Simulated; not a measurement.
# Sr3W: from a guess to a relaxed structure

Where does this trial cell of Sr3W go when cell and atoms are let free?

Computed with an electronic-structure code (DFT PBE, scalar-relativistic, plane waves, PAW, unless a step's input says otherwise).

### Step 1. Starting point

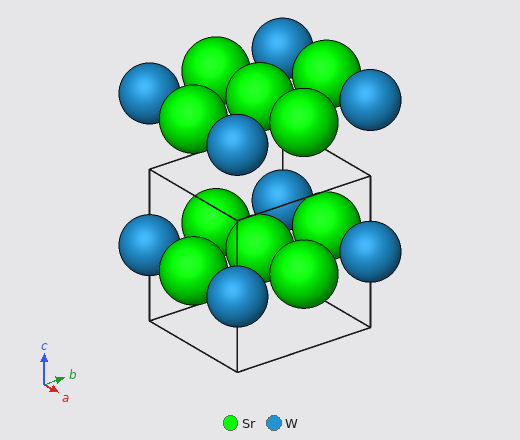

The starting structure, seen slightly off an axis (strontium green, tungsten blue). 1×1×2 cells are drawn. Atoms on the faces are drawn again on the opposite ones.

Coordinates:

```cif
data_structure
_symmetry_space_group_name_H-M 'P6/mmm'
_symmetry_Int_Tables_number 191
_cell_length_a 5.9975
_cell_length_b 5.9975
_cell_length_c 4.2250
_cell_angle_alpha 90.000
_cell_angle_beta 90.000
_cell_angle_gamma 120.000
_cell_volume 131.61
loop_
_atom_site_label
_atom_site_type_symbol
_atom_site_symmetry_multiplicity
_atom_site_Wyckoff_symbol
_atom_site_fract_x
_atom_site_fract_y
_atom_site_fract_z
_atom_site_occupancy
Sr1 Sr 3 g 0.50000 0.00000 0.50000 1
W1 W 1 b 0.00000 0.00000 0.50000 1
```

The cell is invented: random cell by space group and Wyckoff sites (P6/mmm, No. 191). Lengths come from tabulated atomic sizes and are only a guess.

### Step 2. The guess as it stands, on a coarse mesh

The input, input.yaml:

```yaml
crystal:
  lattice:
    - [5.9974862, 0.0, 0.0]
    - [-2.9987431, 5.19397541, 0.0]
    - [0.0, 0.0, 4.22501809]
  atoms:
    - { symbol: Sr, position: [0.5, 0.0, 0.5] }
    - { symbol: Sr, position: [0.0, 0.5, 0.5] }
    - { symbol: Sr, position: [0.5, 0.5, 0.5] }
    - { symbol: W, position: [0.0, 0.0, 0.5] }
basis:
  ecutwfc: 420
kpoints:
  mp_grid: { grid: [3, 3, 4] }
hamiltonian:
  xc: pbe
scf:
  occupations: { method: gaussian, width: 0.1 }
  lower_state_search: "off"
output:
  forces: true
  stress: true
  eigenvalues: true
```

Started as:

```
dft run input.yaml --threads 1 --pin off --max-ram 2048MiB --backend cpu --events-out ev --progress --plain --runs-dir out
```

What it wrote (excerpt; [...] marks lines left out):

```text
[...]
SCF converged after 8 iterations
Free energy (F): -21008.411891 eV
[...]
E sigma→0 (E₀):  -21008.388687 eV
Entropy (-TS):   -0.046409 eV (-11.602 meV/atom)
Fermi energy:    8.780749 eV
[...]
--- Forces (eV/Å), atoms counted from 1 ---
  atom   1  Sr     0.00000000    -0.00000000     0.00000000
  atom   2  Sr    -0.00000000    -0.00000000     0.00000000
  atom   3  Sr     0.00000000     0.00000000     0.00000000
  atom   4  W      0.00000000    -0.00000000     0.00000000
[...]
--- Stress (GPa, compression-positive) ---
       16.676457       0.000000      -0.000000
        0.000000      16.676457      -0.000000
       -0.000000      -0.000000      -9.360830
  P = ⅓ Tr σ = 7.9974 GPa (79.974 kbar)
--- Band table (eV; the first three rows and the last of 9) ---
  k-point 0: bands = ["-64.4792", "-29.0124", "-28.6162", "-28.6162", "-26.9663", "-26.5157", "-26.5157", "-10.7612", "-9.4572", "-9.4572", "-8.8743", "-8.4338", "-8.4338", "-7.9209", "-7.8949", "-7.8949", "4.7416", "6.9455", "7.2074", "7.2074", "8.1045", "8.6196", "8.6196", "9.6911", [...]
[...]
```

Run time: 2 s. Hardware: 1 thread of Intel Xeon Platinum 8375C at 2.90GHz (Ice Lake), shared host; peak memory 0.42 GiB.

Read-out: pressure 8.0 GPa, largest force 0.00 eV/Å, gap on this mesh none (metal). A cheap, loose relaxation comes first.

### Step 3. A loose first relaxation

Changes to input.yaml since step 2:

```diff
@@ -23 +23,6 @@
   eigenvalues: true
+relax:
+  adjacent_minimum: "off"
+  f_tol: 0.04
+  max_steps: 70
+  cell: { stress_tol: 0.4 }
```

Started as:

```
dft run input.yaml --threads 1 --pin off --max-ram 2048MiB --backend cpu --events-out ev --progress --plain --runs-dir out
```

What it wrote:

```text
Warning: RAYON_NUM_THREADS=1 ignored (pool sized by the plan → 1); use --threads N
Engine: dft, x86_64-unknown-linux-gnu
Pseudopotentials: kind: paw
Pseudopotential: Sr, paw, valence charge 10, recommended cutoff 420 eV (normal), Sr.paw
Pseudopotential: W, paw, valence charge 14, recommended cutoff 420 eV (normal), W.paw
Functional definition: PBE
  parameter kappa = 0.804
  parameter beta = 0.06672455060314922
  exchange = pbe_x(kappa = kappa, mu = beta*pi^2/3)
  correlation = pbe_c(beta = beta)
Crystal: 4 atoms, lattice volume = 131.613 Å³
Basis set: ecut = 420 eV, 2565 PW (Γ), exchange–correlation on 90×90×60 points (8 copies of the dense FFT grid, shifted against one another)
Bands: 27, of which v1, the nominal top of the filled ones, is band 22 counted from 1 (21 counted from 0)
Symmetry: 24 space group operations
Space group: P6/mmm (ITA 191), of the structure as read, at distance tolerance 5.1e-5 Å
k-points: 9 of 36
Non-local potential: Sr, projectors of the file, l = 0: 3, l = 1: 2, l = 2: 2
Non-local potential: W, projectors of the file, l = 0: 3, l = 1: 2, l = 2: 2, l = 3: 1
PAW form: soft (Blöchl's): semilocal exchange-correlation on the pseudo side does not see the compensation charge
PAW one-centre angular grid: Sr, 110 points (default); XC on 64 Gauss nodes
PAW one-centre angular grid: W, 590 points (default); XC on 64 Gauss nodes
Initial density: superposition of atomic densities (neutral atoms: chi_scale 0, normalization atom), corrected by the library's trained network
Initial wavefunctions: pseudopotential atomic-orbital guess
Functional: x = pbe(κ = 0.804, μ = 0.2195149727645171), c = pbe(β = 0.06672455060314922)
SCF iter   1: F=—  HF=-21008.471516 eV  |F-HF|=—  |Δ(HF+E_count)|=         —  Δρ=1.27e-2  dr2=2.34e-1  ethr=1.77e-3  ⟨swp⟩=8.2  Hψ=1414  notcnv=0
preconditioner: auto → Kerker (q_TF=auto, 2.273 Å⁻¹)  [metal: Δε(μ)=0.068 eV  Ē_g=2.167 eV  σ=0.100 eV  W_gap=0.35  n_scr=26 (ndim 8)  ℏωp=11.2 eV  f_vac=0.000  D(μ)=5.09/eV (n_scr^D=44)]
SCF iter   2: F=—  HF=-21008.423059 eV  |F-HF|=—  |Δ(HF+E_count)|=   4.85e-2  Δρ=5.48e-3  dr2=6.28e-2  ethr=5.33e-4  ⟨swp⟩=1.6  Hψ=324  notcnv=0  defer=1
SCF iter   3: F=—  HF=-21008.412481 eV  |F-HF|=—  |Δ(HF+E_count)|=   1.06e-2  Δρ=1.54e-3  dr2=5.51e-3  ethr=1.43e-4  ⟨swp⟩=2.0  Hψ=260  notcnv=0  defer=1
SCF iter   4: F=—  HF=-21008.412021 eV  |F-HF|=—  |Δ(HF+E_count)|=   4.60e-4  Δρ=6.84e-4  dr2=1.44e-3  ethr=1.25e-5  ⟨swp⟩=2.3  Hψ=399  notcnv=0  defer=1
SCF iter   5: F=—  HF=-21008.411929 eV  |F-HF|=—  |Δ(HF+E_count)|=   9.11e-5  Δρ=1.72e-4  dr2=7.97e-5  ethr=3.28e-6  ⟨swp⟩=2.0  Hψ=264  notcnv=0  defer=1
SCF iter   6: F=—  HF=-21008.411891 eV  |F-HF|=—  |Δ(HF+E_count)|=   3.86e-5  Δρ=5.58e-5  dr2=6.20e-6  ethr=1.81e-7  ⟨swp⟩=2.0  Hψ=408  notcnv=0  defer=2
SCF iter   7: F=—  HF=-21008.411891 eV  |F-HF|=—  |Δ(HF+E_count)|=   4.60e-7  Δρ=1.42e-5  dr2=3.18e-7  ethr=1.41e-8  ⟨swp⟩=2.0  Hψ=326  notcnv=0  defer=2
SCF iter   8: F=-21008.411891 eV  HF=-21008.411891 eV  |F-HF|=2.43e-8  |Δ(HF+E_count)|=   1.05e-7  Δρ=4.35e-6  dr2=4.84e-8  ethr=2.27e-10  ⟨swp⟩=8.0  Hψ=1178  notcnv=0
SCF 1 converged in 8 iterations: F = -21008.411891 eV  dr2 = 4.84e-8
relax step   1: F+E_penalty+E_count = -21008.41189140 eV  Δ(F+E_penalty+E_count) = +0.000e0 eV  max|allowed force component| = 2.630e-30 eV/Å  Δτ_max = 0.0000 Å  P = +7.997 GPa  Ω = 131.613 Å³  (8 SCF iters, dr2 threshold 1.00e-7 eV, accepted)
Crystal: 4 atoms, lattice volume = 139.572 Å³
Basis set: ecut = 420 eV, 2725 PW (Γ), exchange–correlation on 90×90×60 points (8 copies of the dense FFT grid, shifted against one another)
Initial density: handed on by an earlier stage of this run
Initial wavefunctions: those handed on with the density
iter 1 solved again at ethr=6.25e-4 eV; its pass at ethr=3.10e-3 eV (dr2=2.75e-1 eV) is discarded
SCF iter   1: F=—  HF=-21009.824915 eV  |F-HF|=—  |Δ(HF+E_count)|=         —  Δρ=1.10e-2  dr2=2.77e-1  ethr=6.25e-4  ⟨swp⟩=1.1  Hψ=1503  notcnv=0
preconditioner: auto → Kerker (q_TF=auto, 2.251 Å⁻¹)  [metal: Δε(μ)=0.018 eV  Ē_g=2.031 eV  σ=0.100 eV  W_gap=0.10  n_scr=26 (ndim 8)  ℏωp=10.9 eV  f_vac=0.000  D(μ)=10.24/eV (n_scr^D=112)]
SCF iter   2: F=—  HF=-21009.784563 eV  |F-HF|=—  |Δ(HF+E_count)|=   4.04e-2  Δρ=4.87e-3  dr2=4.90e-2  ethr=6.25e-4  ⟨swp⟩=1.0  Hψ=243  notcnv=0
SCF iter   3: F=—  HF=-21009.773661 eV  |F-HF|=—  |Δ(HF+E_count)|=   1.09e-2  Δρ=1.98e-3  dr2=1.48e-2  ethr=1.11e-4  ⟨swp⟩=1.4  Hψ=249  notcnv=0
SCF iter   4: F=—  HF=-21009.770407 eV  |F-HF|=—  |Δ(HF+E_count)|=   3.25e-3  Δρ=4.96e-4  dr2=6.38e-4  ethr=3.37e-5  ⟨swp⟩=1.6  Hψ=260  notcnv=0
SCF iter   5: F=—  HF=-21009.770339 eV  |F-HF|=—  |Δ(HF+E_count)|=   6.77e-5  Δρ=2.19e-4  dr2=7.96e-5  ethr=1.45e-6  ⟨swp⟩=3.0  Hψ=408  notcnv=0
SCF iter   6: F=—  HF=-21009.770337 eV  |F-HF|=—  |Δ(HF+E_count)|=   1.74e-6  Δρ=6.79e-5  dr2=9.11e-6  ethr=1.81e-7  ⟨swp⟩=2.7  Hψ=398  notcnv=0
SCF iter   7: F=—  HF=-21009.770338 eV  |F-HF|=—  |Δ(HF+E_count)|=   1.06e-6  Δρ=1.39e-5  dr2=5.34e-7  ethr=2.07e-8  ⟨swp⟩=2.0  Hψ=284  notcnv=0
SCF iter   8: F=-21009.770338 eV  HF=-21009.770338 eV  |F-HF|=1.04e-8  |Δ(HF+E_count)|=   4.83e-8  Δρ=4.30e-6  dr2=3.50e-8  ethr=9.09e-10  ⟨swp⟩=6.8  Hψ=1046  notcnv=0
SCF 2 converged in 8 iterations: F = -21009.770338 eV  dr2 = 3.50e-8
relax step   2: F+E_penalty+E_count = -21009.77033838 eV  Δ(F+E_penalty+E_count) = -1.358e0 eV  max|allowed force component| = 3.402e-30 eV/Å  Δτ_max = 0.0000 Å  P = +3.856 GPa  Ω = 139.572 Å³  energy of the carried Pulay correction = -3.654e-4 eV  (8 SCF iters, dr2 threshold 4.00e-7 eV, accepted)
Crystal: 4 atoms, lattice volume = 141.001 Å³
Basis set: ecut = 420 eV, 2761 PW (Γ), exchange–correlation on 90×90×60 points (8 copies of the dense FFT grid, shifted against one another)
iter 1 solved again at ethr=8.00e-4 eV; its pass at ethr=3.10e-3 eV (dr2=3.52e-1 eV) is discarded
SCF iter   1: F=—  HF=-21010.610445 eV  |F-HF|=—  |Δ(HF+E_count)|=         —  Δρ=8.37e-3  dr2=3.53e-1  ethr=8.00e-4  ⟨swp⟩=1.2  Hψ=1504  notcnv=0
preconditioner: auto → Kerker (q_TF=auto, 2.247 Å⁻¹)  [metal: Δε(μ)=0.011 eV  Ē_g=2.033 eV  σ=0.100 eV  W_gap=0.06  n_scr=32 (ndim 8)  ℏωp=10.8 eV  f_vac=0.000  D(μ)=10.84/eV (n_scr^D=124)]
SCF iter   2: F=—  HF=-21010.583107 eV  |F-HF|=—  |Δ(HF+E_count)|=   2.73e-2  Δρ=3.31e-3  dr2=3.57e-2  ethr=8.00e-4  ⟨swp⟩=1.0  Hψ=243  notcnv=0
SCF iter   3: F=—  HF=-21010.577395 eV  |F-HF|=—  |Δ(HF+E_count)|=   5.71e-3  Δρ=1.47e-3  dr2=8.13e-3  ethr=8.12e-5  ⟨swp⟩=1.1  Hψ=245  notcnv=0
SCF iter   4: F=—  HF=-21010.575709 eV  |F-HF|=—  |Δ(HF+E_count)|=   1.69e-3  Δρ=4.95e-4  dr2=5.40e-4  ethr=1.85e-5  ⟨swp⟩=2.0  Hψ=271  notcnv=0
SCF iter   5: F=—  HF=-21010.575640 eV  |F-HF|=—  |Δ(HF+E_count)|=   6.93e-5  Δρ=1.46e-4  dr2=3.63e-5  ethr=1.23e-6  ⟨swp⟩=2.6  Hψ=402  notcnv=0
SCF iter   6: F=—  HF=-21010.575640 eV  |F-HF|=—  |Δ(HF+E_count)|=   4.58e-7  Δρ=4.46e-5  dr2=5.73e-6  ethr=8.25e-8  ⟨swp⟩=2.0  Hψ=353  notcnv=0
SCF iter   7: F=-21010.575640 eV  HF=-21010.575640 eV  |F-HF|=4.18e-8  |Δ(HF+E_count)|=   3.01e-7  Δρ=8.99e-6  dr2=1.35e-7  ethr=9.09e-10  ⟨swp⟩=6.0  Hψ=1126  notcnv=0
SCF 3 converged in 7 iterations: F = -21010.575640 eV  dr2 = 1.35e-7
relax step   3: F+E_penalty+E_count = -21010.57564038 eV  Δ(F+E_penalty+E_count) = -8.053e-1 eV  max|allowed force component| = 1.213e-29 eV/Å  Δτ_max = 0.0000 Å  P = +1.751 GPa  Ω = 141.001 Å³  energy of the carried Pulay correction = -4.040e-4 eV  (7 SCF iters, dr2 threshold 4.00e-7 eV, accepted)
[... 13 lines left out ...]
relax step   4: F+E_penalty+E_count = -21011.09497337 eV  Δ(F+E_penalty+E_count) = -5.193e-1 eV  max|allowed force component| = 9.466e-30 eV/Å  Δτ_max = 0.0000 Å  P = +0.746 GPa  Ω = 139.288 Å³  energy of the carried Pulay correction = -2.950e-4 eV  (8 SCF iters, dr2 threshold 4.00e-7 eV, accepted)
[... 11 lines left out ...]
relax step   5: F+E_penalty+E_count = -21011.43232609 eV  Δ(F+E_penalty+E_count) = -3.374e-1 eV  max|allowed force component| = 1.242e-29 eV/Å  Δτ_max = 0.0000 Å  P = +0.192 GPa  Ω = 135.968 Å³  energy of the carried Pulay correction = -1.085e-4 eV  (7 SCF iters, dr2 threshold 4.00e-7 eV, accepted)
[... 11 lines left out ...]
relax step   6: F+E_penalty+E_count = -21011.60884349 eV  Δ(F+E_penalty+E_count) = -1.765e-1 eV  max|allowed force component| = 7.468e-29 eV/Å  Δτ_max = 0.0000 Å  P = +0.344 GPa  Ω = 131.224 Å³  energy of the carried Pulay correction = +1.530e-4 eV  (7 SCF iters, dr2 threshold 4.00e-7 eV, accepted)
[... 13 lines left out ...]
relax step   7: F+E_penalty+E_count = -21011.62585488 eV  Δ(F+E_penalty+E_count) = -1.701e-2 eV  max|allowed force component| = 6.311e-30 eV/Å  Δτ_max = 0.0000 Å  P = +0.463 GPa  Ω = 129.902 Å³  energy of the carried Pulay correction = +2.316e-4 eV  (7 SCF iters, dr2 threshold 4.00e-7 eV, accepted)
[... 12 lines left out ...]
relax step   8: F+E_penalty+E_count = -21011.62881841 eV  Δ(F+E_penalty+E_count) = -2.964e-3 eV  max|allowed force component| = 2.051e-29 eV/Å  Δτ_max = 0.0000 Å  P = -0.126 GPa  Ω = 132.872 Å³  energy of the carried Pulay correction = +7.999e-5 eV  (7 SCF iters, dr2 threshold 4.00e-7 eV, accepted)
Basis set: ecut = 420 eV, 2609 PW (Γ), exchange–correlation on 96×96×48 points (8 copies of the dense FFT grid, shifted against one another)
Initial wavefunctions: pseudopotential atomic-orbital guess (no wavefunctions were taken with the density)
iter 1 solved again at ethr=6.72e-6 eV; its pass at ethr=3.10e-3 eV (dr2=2.96e-3 eV) is discarded
SCF iter   1: F=—  HF=-21011.634203 eV  |F-HF|=—  |Δ(HF+E_count)|=         —  Δρ=2.64e-4  dr2=1.54e-5  ethr=6.72e-6  ⟨swp⟩=2.7  Hψ=1938  notcnv=0
eigensolver tolerance schedule: the retry pair's looser diagonalisation over-reported the residual by 191.27 of it (diagonalisation noise at 0.71 of the residual, at the tolerance the schedule requests for it); recorded, not acted on — ethr = c·dr2/N_el stays at c = 1.0e-1
preconditioner: auto → Kerker (q_TF=auto, 2.269 Å⁻¹)  [metal: Δε(μ)=0.040 eV  Ē_g=2.210 eV  σ=0.100 eV  W_gap=0.22  n_scr=32 (ndim 8)  ℏωp=11.2 eV  f_vac=0.000  D(μ)=10.73/eV (n_scr^D=128)]
SCF iter   2: F=—  HF=-21011.634329 eV  |F-HF|=—  |Δ(HF+E_count)|=   1.27e-4  Δρ=1.37e-4  dr2=3.75e-6  ethr=3.49e-8  ⟨swp⟩=2.2  Hψ=446  notcnv=0
SCF iter   3: F=—  HF=-21011.634381 eV  |F-HF|=—  |Δ(HF+E_count)|=   5.21e-5  Δρ=1.64e-5  dr2=5.37e-7  ethr=8.52e-9  ⟨swp⟩=2.0  Hψ=442  notcnv=0
SCF iter   4: F=—  HF=-21011.634381 eV  |F-HF|=—  |Δ(HF+E_count)|=   1.56e-7  Δρ=5.01e-6  dr2=4.67e-8  ethr=1.22e-9  ⟨swp⟩=1.0  Hψ=243  notcnv=0
SCF iter   5: F=—  HF=-21011.634381 eV  |F-HF|=—  |Δ(HF+E_count)|=   1.47e-8  Δρ=3.67e-6  dr2=2.04e-8  ethr=1.06e-10  ⟨swp⟩=2.1  Hψ=298  notcnv=0
SCF iter   6: F=-21011.634381 eV  HF=-21011.634381 eV  |F-HF|=1.46e-10  |Δ(HF+E_count)|=   2.03e-9  Δρ=5.79e-7  dr2=5.50e-10  ethr=5.82e-12  ⟨swp⟩=5.4  Hψ=1092  notcnv=0
SCF 9 converged in 6 iterations: F = -21011.634381 eV  dr2 = 5.50e-10
relax step   9: F+E_penalty+E_count = -21011.63438146 eV  Δ(F+E_penalty+E_count) = -5.563e-3 eV  max|allowed force component| = 2.104e-29 eV/Å  Δτ_max = 0.0000 Å  P = -0.046 GPa  Ω = 132.872 Å³  stress off target by 9.44e-2 GPa  SCF on the basis re-selected at this cell (its energy is not comparable with the rows above)  (6 SCF iters)
basis re-selected at this cell: Δ(F+E_penalty+E_count) = -5.563e-3 eV, ΔP = +0.080 GPa vs the last step (what re-selecting the basis moved, of the pressure what is left beyond the Pulay correction that the steps carried, after the strain that the cell walked since its last selection, with what the two solves' SCF thresholds leave and, on support functions, any second-order correction that the steps lacked; it is no measure of the basis error at this ecutwfc). The dense FFT grid was sized anew with the basis: this SCF ran on 48×48×24 points, the steps before it on 45×45×30, so part of this shift can come from that change (see relax.cell in the input reference). This SCF's stress stands 9.44e-2 GPa from its target on what of the cell is left free (relax.cell.stress_tol is 4.00e-1 GPa) and its largest allowed force component is 2.10e-29 eV/Å (relax.f_tol is 4.00e-2 eV/Å): within both
SCF converged after 6 iterations
Free energy (F): -21011.634381 eV
Harris-Foulkes:  -21011.634381 eV  (|F-HF|=1.46e-10)
Internal energy: -21011.580722 eV  (E = F + TS)
E sigma→0 (E₀):  -21011.607552 eV
Entropy (-TS):   -0.053659 eV (-13.415 meV/atom)
Fermi energy:    8.999762 eV
--- Per-component energies (eV) ---
  E_band       = -527.534347
  E_kinetic    = 1177.716210
  E_local      = -3135.971984  (includes V_loc(G=0)·N_el)
  E_nonlocal   = 610.871413
  E_hartree    = 891.549561
  E_xc         = -780.653674
  E_vxc        = -716.917133  (∫ρ·V_xc dr)
  E_paw        = -16646.558889  (= ΣΔE_a)
  E_vpaw       = -246.331390  (= ΣTr[D̂ρ^β])
  E_aug_tail   = -0.000062  (compensation charges beyond the density's cutoff)
  E_ewald      = -3128.533298
  E_smearing   = -0.053659  (= −TS)
  E_closure    = -0.000000  (closes the sum)
  Σ components = -21011.634381   (vs F -21011.634381, Δ=0.00e0)
--- Forces (eV/Å), atoms counted from 1 ---
  atom   1  Sr     0.00000000     0.00000000     0.00000000
  atom   2  Sr    -0.00000000    -0.00000000     0.00000000
  atom   3  Sr     0.00000000    -0.00000000     0.00000000
  atom   4  W      0.00000000     0.00000000     0.00000000
  max |Σ_I F_I| component: 3.37e-29 eV/Å
--- Stress (GPa, compression-positive) ---
       -0.021349      -0.000000       0.000000
        0.000000      -0.021349      -0.000000
        0.000000      -0.000000      -0.094395
  P = ⅓ Tr σ = -0.0457 GPa (-0.457 kbar)
--- Band table (eV; the first three rows and the last of 9) ---
  k-point 0: bands = ["-64.7828", "-28.9544", "-28.9544", "-28.8307", "-26.8612", "-26.7600", "-26.7600", "-9.5349", "-9.0204", "-9.0204", "-8.4918", "-8.4918", "-8.4700", "-8.3368", "-8.2459", "-8.2459", "4.4848", "6.8746", "7.5739", "7.5739", "7.9705", "9.7453", "9.9657", "9.9657", "10.0068", "10.0068", "10.4432"]
  k-point 1: bands = ["-64.7794", "-28.9463", "-28.9463", "-28.9184", "-26.7850", "-26.6867", "-26.6867", "-9.4211", "-9.0415", "-8.9240", "-8.9240", "-8.9036", "-8.9036", "-8.4216", "-8.4216", "-8.3968", "5.6129", "7.9747", "8.1178", "8.1178", "8.3842", "8.3842", "8.8197", "8.8228", "11.0365", "11.2480", "11.2480"]
  k-point 2: bands = ["-64.7760", "-29.0048", "-28.9382", "-28.9382", "-26.7069", "-26.6117", "-26.6117", "-9.6687", "-9.4959", "-9.4959", "-9.3028", "-8.8247", "-8.8247", "-8.3497", "-8.3497", "-8.3221", "7.1633", "7.4996", "7.4996", "7.6694", "8.6701", "8.6701", "9.1968", "9.4943", "10.7421", "10.7421", "11.9198"]
  k-point 8: bands = ["-64.7760", "-29.0048", "-28.9386", "-28.9386", "-26.6590", "-26.6590", "-26.6117", "-9.5836", "-9.5836", "-9.4964", "-8.9492", "-8.9492", "-8.6808", "-8.5147", "-8.4742", "-8.4742", "7.9277", "7.9277", "8.2441", "8.4372", "8.7470", "8.7470", "9.2263", "9.2263", "10.3592", "10.3592", "11.2398"]
--- Relaxed structure (8 steps of the walk, 8 accepted, 1 SCFs on fresh bases) ---
  F+E_penalty+E_count = -21011.63438146 eV   max|allowed force component| = 2.104e-29 eV/Å   (the final SCF, on the basis selected at the relaxed cell)
  cell:  # Å, volume = 132.8717 Å³
    - [6.923967644343612, 5.9743665457122575e-34, 9.772016788326383e-18]
    - [-3.461983822171806, 5.996331874983063, -4.886008394163193e-18]
    - [6.884042133969205e-18, -1.4930462530311662e-33, 3.2003088636322023]
  atoms:
    - { symbol: Sr, position: [0.49999999999999994, 1.7574410247933438e-35, 0.5] }
    - { symbol: Sr, position: [8.276960998502554e-17, 0.5000000000000001, 0.5] }
    - { symbol: Sr, position: [0.5, 0.5000000000000001, 0.5] }
    - { symbol: W, position: [9.62964972193618e-35, -1.3769840117336872e-34, 0.5] }
```

Run time: 17 s. Hardware: 1 thread of Intel Xeon Platinum 8375C at 2.90GHz (Ice Lake), shared host; peak memory 0.44 GiB.

Relaxation path:

| step | E - E(step 1) (eV/cell) | largest force component (eV/Å) | pressure (GPa) | volume (Å³) |
| --- | --- | --- | --- | --- |
| 1 | 0.0000 | 0.0000 | 8.00 | 131.61 |
| 2 | -1.3584 | 0.0000 | 3.86 | 139.57 |
| 3 | -2.1637 | 0.0000 | 1.75 | 141.00 |
| 4 | -2.6831 | 0.0000 | 0.75 | 139.29 |
| 5 | -3.0204 | 0.0000 | 0.19 | 135.97 |
| 6 | -3.1970 | 0.0000 | 0.34 | 131.22 |
| 7 | -3.2140 | 0.0000 | 0.46 | 129.90 |
| 8 | -3.2169 | 0.0000 | -0.13 | 132.87 |
| 9 | -3.2225 | 0.0000 | -0.05 | 132.87 |

Step 1 is the start. Step 9 repeats the geometry before it on a plane-wave basis chosen anew for that cell, so its energy need not be comparable with the rows above.

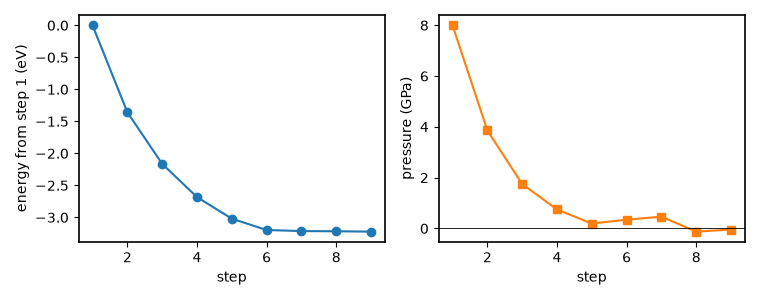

Energy and pressure along the relaxation.

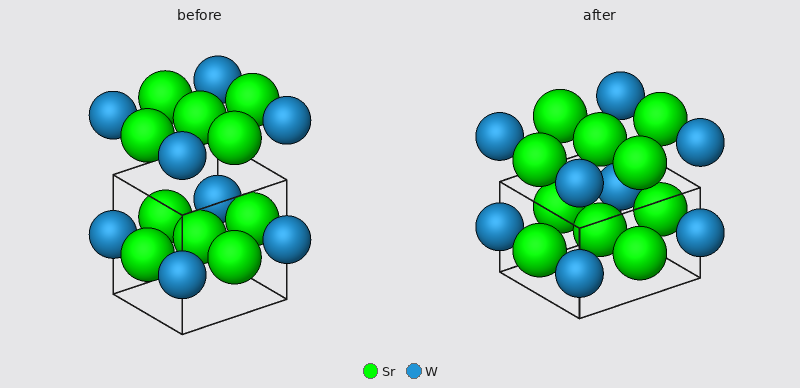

Before and after, at one scale.

|  | before | after | change |
| --- | --- | --- | --- |
| a (Å) | 5.997 | 6.924 | +15.4 % |
| b (Å) | 5.997 | 6.924 | +15.4 % |
| c (Å) | 4.225 | 3.200 | -24.3 % |
| volume (Å³/atom) | 32.90 | 33.22 | +1.0 % |
| shortest distance (Å) | 2.999 | 3.200 | +6.7 % |
| space group (0.01 Å) | P6/mmm | P6/mmm | same |

Forces and stress were held to the start's 24 operations: a distortion of lower symmetry was not tested.

(Part 1 of 2 ends here.)
